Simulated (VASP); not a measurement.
**CdS (Greenockite): quasiparticle gap under strain**

Wanted: the deformation potential of the gap of CdS (Greenockite), from G0W0. The cell is of the wurtzite type, one of the forms listed for this formula. The start is a cell from a database of measured crystal structures.

Program: VASP 6.6.1. Level of theory: PBE; plane waves and PAW (Cd, S), in the first sound run; inputs show where later runs differ. Results are calculated unless marked as measured.

The database entry behind the starting cell differs from later determinations by our own check (about 0.35 % long), so it need not match the best structure at ambient conditions.

## (1) The structure

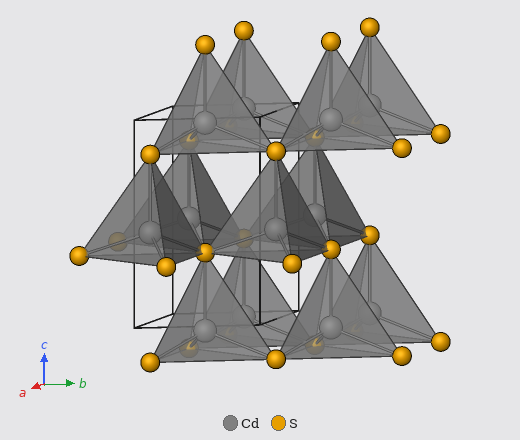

The starting structure, seen slightly off an axis (cadmium grey, sulfur orange). 2×2×1 cells are drawn. Some periodic images of atoms are drawn too.

As a file:

```xyz
4
Lattice="4.1500 0.0000 0.0000 -2.0750 3.5940 0.0000 0.0000 0.0000 6.7370" Properties=species:S:1:pos:R:3 pbc="T T T"
Cd    2.0750    1.1980    3.3685
Cd    0.0000    2.3960    0.0000
S     2.0750    1.1980    5.8949
S     0.0000    2.3960    2.5264
```

## (2) Relaxation

The atoms are relaxed first inside the given cell, which is kept (ISIF = 2), since band edges depend on the positions.

INCAR reads:

```
SYSTEM = CdS
PREC = Accurate
ENCUT = 400
EDIFF = 1E-06
NELM = 100
ISMEAR = 0
SIGMA = 0.05
LREAL = .FALSE.
ALGO = Normal
GGA = PE
NBANDS = 24
LWAVE = .FALSE.
LCHARG = .FALSE.
KPAR = 8
IBRION = 2
NSW = 60
ISIF = 2
EDIFFG = -0.01
```

POSCAR reads:

```
CdS
1.0
    4.1500000000      0.0000000000      0.0000000000
   -2.0750000000      3.5940054257      0.0000000000
    0.0000000000      0.0000000000      6.7370000000
Cd S
2 2
Direct
    0.6666666667      0.3333333333      0.5000000000
    0.3333333333      0.6666666667      0.0000000000
    0.6666666667      0.3333333333      0.8750000000
    0.3333333333      0.6666666667      0.3750000000
```

KPOINTS reads:

```
Automatic mesh
0
Gamma
6 6 3
0 0 0
```

Potentials, in the order of the species: Cd and S (PBE family, release 64).

Command:

```bash
$ mpirun -np 8 vasp_std
```

Log:

```text
[banner, memory and clock lines left out]
running    8 mpi-ranks, on    1 nodes
 distrk:  each k-point on    1 cores,    8 groups
 distr:  one band on    1 cores,    1 groups

 POSCAR found type information on POSCAR CdS
 POSCAR found :  2 types and       4 ions
|                                                                             |
|           W    W    AA    RRRRR   N    N  II  N    N   GGGG   !!!           |
|           W    W   A  A   R    R  NN   N  II  NN   N  G    G  !!!           |
|           W    W  A    A  R    R  N N  N  II  N N  N  G       !!!           |
|           W WW W  AAAAAA  RRRRR   N  N N  II  N  N N  G  GGG   !            |
|           WW  WW  A    A  R   R   N   NN  II  N   NN  G    G                |
|           W    W  A    A  R    R  N    N  II  N    N   GGGG   !!!           |
|                                                                             |
|     For optimal performance we recommend to set                             |
|       NCORE = 2 up to number-of-cores-per-socket                            |
|     NCORE specifies how many cores store one orbital (NPAR=cpu/NCORE).      |
|     This setting can greatly improve the performance of VASP for DFT.       |
|     The default, NCORE=1 might be grossly inefficient on modern             |
|     multi-core architectures or massively parallel machines. Do your        |
|     Unfortunately you need to use the default for GW and RPA                |
|     calculations (for HF NCORE is supported but not extensively tested      |
|     yet).                                                                   |
|                                                                             |

 LDA part: xc-table for (Slater+PW92), standard interpolation
 POSCAR, INCAR and KPOINTS ok, starting setup
 FFT: planning ... GRIDC
 FFT: planning ... GRID_SOFT
 FFT: planning ... GRID
 WAVECAR not read
 entering main loop
       N       E                     dE             d eps       ncg     rms          rms(c)
DAV:   1     0.213462174611E+03    0.21346E+03   -0.15264E+04   672   0.112E+03
DAV:   2    -0.302904191102E+01   -0.21649E+03   -0.21062E+03   768   0.307E+02
DAV:   3    -0.132555419498E+02   -0.10227E+02   -0.10197E+02   800   0.703E+01
DAV:   4    -0.133498266474E+02   -0.94285E-01   -0.94255E-01   848   0.647E+00
DAV:   5    -0.133515543343E+02   -0.17277E-02   -0.17276E-02   832   0.838E-01    0.112E+01
DAV:   6    -0.122811654006E+02    0.10704E+01   -0.22323E+00   904   0.153E+01    0.887E+00
DAV:   7    -0.122628803599E+02    0.18285E-01   -0.81487E-01   776   0.496E+00    0.398E+00
DAV:   8    -0.122590168949E+02    0.38635E-02   -0.10709E-01   832   0.333E+00    0.548E-01
DAV:   9    -0.122574497629E+02    0.15671E-02   -0.18701E-02   848   0.173E+00    0.164E-01
DAV:  10    -0.122576279489E+02   -0.17819E-03   -0.14772E-03   824   0.400E-01    0.117E-01
DAV:  11    -0.122577248408E+02   -0.96892E-04   -0.20565E-04   840   0.101E-01    0.106E-01
DAV:  12    -0.122577680169E+02   -0.43176E-04   -0.15295E-04   744   0.671E-02    0.218E-02
DAV:  13    -0.122577729981E+02   -0.49813E-05   -0.15980E-05   840   0.293E-02    0.741E-03
DAV:  14    -0.122577735292E+02   -0.53105E-06   -0.33146E-06   616   0.180E-02
   1 F= -.12257774E+02 E0= -.12257774E+02  d E =-.122578E+02
 curvature:   0.00 expect dE= 0.000E+00 dE for cont linesearch  0.000E+00
 trial: gam= 0.00000 g(F)=  0.923E-03 g(S)=  0.000E+00 ort = 0.000E+00 (trialstep = 0.100E+01)
 search vector abs. value=  0.923E-03
 bond charge predicted
       N       E                     dE             d eps       ncg     rms          rms(c)
DAV:   1    -0.122582001802E+02   -0.42718E-03   -0.25155E-01   672   0.299E+00    0.149E-01
DAV:   2    -0.122584713319E+02   -0.27115E-03   -0.30669E-03   832   0.346E-01    0.465E-02
DAV:   3    -0.122584658928E+02    0.54390E-05   -0.27321E-05   792   0.366E-02    0.329E-02
DAV:   4    -0.122584637622E+02    0.21306E-05   -0.17588E-05   840   0.199E-02    0.692E-03
DAV:   5    -0.122584638581E+02   -0.95841E-07   -0.30190E-06   696   0.893E-03
   2 F= -.12258464E+02 E0= -.12258464E+02  d E =-.690329E-03
 trial-energy change:   -0.000690  1 .order   -0.000694   -0.000923   -0.000465
 step:   2.0137(harm=  2.0137)  dis= 0.00672  next Energy=   -12.258703 (dE=-0.929E-03)
 bond charge predicted
       N       E                     dE             d eps       ncg     rms          rms(c)
DAV:   1    -0.122584340815E+02    0.29681E-04   -0.25849E-01   672   0.303E+00    0.153E-01
DAV:   2    -0.122587125705E+02   -0.27849E-03   -0.31577E-03   824   0.351E-01    0.459E-02
DAV:   3    -0.122587071602E+02    0.54104E-05   -0.28135E-05   784   0.372E-02    0.324E-02
DAV:   4    -0.122587051495E+02    0.20107E-05   -0.17470E-05   848   0.198E-02    0.688E-03
DAV:   5    -0.122587052597E+02   -0.11022E-06   -0.29717E-06   704   0.888E-03
   3 F= -.12258705E+02 E0= -.12258705E+02  d E =-.931731E-03
 curvature:  -1.01 expect dE=-0.279E-06 dE for cont linesearch -0.279E-06
 trial: gam=-0.01703 g(F)=  0.277E-06 g(S)=  0.000E+00 ort = 0.160E-04 (trialstep = 0.120E+01)
 search vector abs. value=  0.183E-09
 reached required accuracy - stopping structural energy minimisation
```

Elapsed: 11 s, on 8 MPI ranks of AMD EPYC 7R43, shared host; peak memory 1.4 GiB.

The logs omit lines about the potential files and the build; timing stands in the text.

OUTCAR, selected parts (step 2):

```text
ion  position               nearest neighbor table
   1  0.667  0.333  0.500-   3 2.53   4 2.54   4 2.54   4 2.54
   2  0.333  0.667  0.000-   4 2.53   3 2.54   3 2.54   3 2.54
   3  0.667  0.333  0.875-   1 2.53   2 2.54   2 2.54   2 2.54
   4  0.333  0.667  0.375-   2 2.53   1 2.54   1 2.54   1 2.54

  LATTYP: Found a hexagonal cell.
 ALAT       =     4.1500000000
 C/A-ratio  =     1.6233734940

 Subroutine GETGRP returns: Found 12 space group operations
 (whereof  6 operations were pure point group operations)

The static configuration has the point symmetry C_3v.
 The point group associated with its full space group is C_6v.

 Found     14 irreducible k-points:

   k-points           NKPTS =     14   k-points in BZ     NKDIM =     14   number of bands    NBANDS=     24

   dimension x,y,z NGX =    28 NGY =   28 NGZ =   48
   dimension x,y,z NGXF=    56 NGYF=   56 NGZF=   96

   ENCUT  =  400.0 eV  29.40 Ry    5.42 a.u.   6.77  6.77 10.99*2*pi/ulx,y,z

   NELECT =      36.0000    total number of electrons

 k-points in reciprocal lattice and weights: Automatic mesh
   0.00000000  0.00000000  0.00000000       0.009
   0.16666667  0.00000000  0.00000000       0.056
   0.33333333 -0.00000000  0.00000000       0.056
   0.50000000 -0.00000000  0.00000000       0.028
   0.16666667  0.16666667  0.00000000       0.056
   0.33333333  0.16666667  0.00000000       0.111
   0.33333333  0.33333333  0.00000000       0.019
   0.00000000  0.00000000  0.33333333       0.019
   0.16666667  0.00000000  0.33333333       0.111
[...]
0.33333333  0.16666667  0.33333333       0.222
   0.33333333  0.33333333  0.33333333       0.037

 average (electrostatic) potential at core
       1 -39.3608       2 -39.3608       3 -89.2379       4 -89.2379

 E-fermi :   1.4435

 k-point     1 :       0.0000    0.0000    0.0000
  band No.  band energies     occupation
    ...
     14       0.4601      2.00000
     15       0.4601      2.00000
     16       1.1700      2.00000
     17       1.2063      2.00000
     18       1.2063      2.00000
     19       2.4058      0.00000
     20       3.9762      0.00000
     21       7.6775      0.00000
     22       7.6775      0.00000
     23       8.0127      0.00000
    ...

 k-point     2 :       0.1667    0.0000    0.0000
  band No.  band energies     occupation
    ...
     14      -0.4997      2.00000
     15       0.0105      2.00000
     16       0.1471      2.00000
     17       0.9718      2.00000
     18       1.0199      2.00000
     19       3.5469      0.00000
     20       4.8367      0.00000
     21       6.9755      0.00000
     22       8.0224      0.00000
     23       8.0461      0.00000
    ...

 k-point     3 :       0.3333   -0.0000    0.0000
  band No.  band energies     occupation
    ...
     14      -1.7189      2.00000
     15      -1.3011      2.00000
     16      -0.3953      2.00000
     17       0.4056      2.00000
     18       0.6459      2.00000
     19       4.6305      0.00000
     20       5.1969      0.00000
     21       6.5909      0.00000
     22       7.4193      0.00000
     23       8.3037      0.00000
    ...

  Total        1.2356792      1.2356792      1.3198534      0.0000000     -0.0000000      0.0000000
  in kB       19.7025725     19.7025725     21.0447076      0.0000000     -0.0000000      0.0000000
  external PRESSURE =      20.1499508 kB  Pullay stress =       0.0000000 kB

  energy-cutoff  :      400.00
  volume of cell :      100.48
      direct lattice vectors                 reciprocal lattice vectors
     4.150000000  0.000000000  0.000000000     0.240963855  0.139120547  0.000000000
    -2.075000000  3.594005426  0.000000000     0.000000000  0.278241094  0.000000000
     0.000000000  0.000000000  6.737000000     0.000000000  0.000000000  0.148434021

 POSITION                                       TOTAL-FORCE (eV/Angst)
 -----------------------------------------------------------------------------------
      2.07500      1.19800      3.36178        -0.000000     -0.000000     -0.001199
     -0.00000      2.39600      6.73028        -0.000000      0.000000     -0.001199
      2.07500      1.19800      5.90159         0.000000     -0.000000      0.001199
     -0.00000      2.39600      2.53309         0.000000     -0.000000      0.001199
 -----------------------------------------------------------------------------------
    total drift:                               -0.000000      0.000000     -0.000705

  FREE ENERGIE OF THE ION-ELECTRON SYSTEM (eV)
  ---------------------------------------------------
  free  energy   TOTEN  =       -12.2587052597 eV

  energy  without entropy=      -12.2587052597  energy(sigma->0) =      -12.25870526

 reached required accuracy - stopping structural energy minimisation

[... 3 further parts left out ...]
```

CONTCAR:

```
CdS
   1.00000000000000
     4.1500000000000004    0.0000000000000000    0.0000000000000000
    -2.0750000000000002    3.5940054256999998    0.0000000000000000
     0.0000000000000000    0.0000000000000000    6.7370000000000001
  Cd              S
     2     2
Direct
     0.6666666667000030    0.3333333332999970    0.4990026893054094
     0.3333333332999970    0.6666666667000030    0.9990026893054095
     0.6666666667000030    0.3333333332999970    0.8759973106945905
     0.3333333332999970    0.6666666667000030    0.3759973106945906
```

The run keeps the 12 symmetry operations of its start, so it cannot find a distortion of lower symmetry.

Step by step:

| step | energy less that of the first step (eV) | largest force (eV/Å) |
| --- | --- | --- |
| 1 | 0.0000 | 0.0692 |
| 2 | -0.0007 | 0.0348 |
| 3 | -0.0009 | 0.0012 |

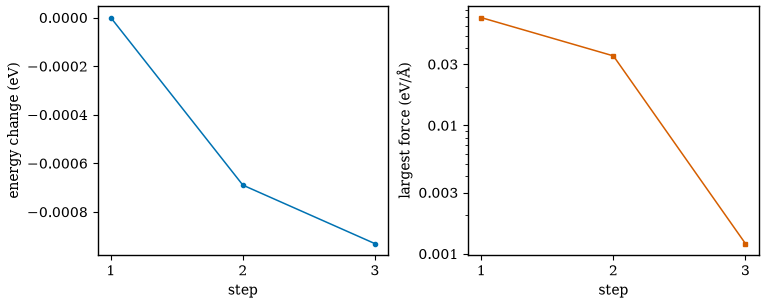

Energy and largest force along the relaxation.

The relaxed structure:

```cif
data_structure
_symmetry_space_group_name_H-M 'P 1'
_symmetry_Int_Tables_number 1
_cell_length_a 4.1500
_cell_length_b 4.1500
_cell_length_c 6.7370
_cell_angle_alpha 90.000
_cell_angle_beta 90.000
_cell_angle_gamma 120.000
_cell_volume 100.48
loop_
_atom_site_label
_atom_site_type_symbol
_atom_site_fract_x
_atom_site_fract_y
_atom_site_fract_z
_atom_site_occupancy
Cd1 Cd 0.66667 0.33333 0.49900 1
Cd2 Cd 0.33333 0.66667 0.99900 1
S3 S 0.66667 0.33333 0.87600 1
S4 S 0.33333 0.66667 0.37600 1
```

Numbers from this step:

```
free energy (TOTEN) : -12.26 eV
Fermi energy        : 1.444 eV
pressure            : 2.015 GPa
```

At PBE, with these data sets, the largest force is down to 0.0012 eV/Å.

(Continued in part 2 of 5.)

[Lines on the potential files, build, host, timing and source positions are cut from VASP's logs without a mark.]

[Logs are printed without paths, hosts, clocks, repeated set-up lines and the standing remarks that a program may print on its own settings, such as how far it seeks lower states.]

[Hosts, paths, dates, database ids (printed as entryN), source tags and the programs' standing remarks are cut or masked in the printed files.]

[Pressures printed for these runs are not shown converged in the cutoff: they can be off by several GPa and have the wrong sign.]

[In band tables of VASP the shares of atoms and orbitals are scaled to a sum of 1 inside the atoms' spheres.]
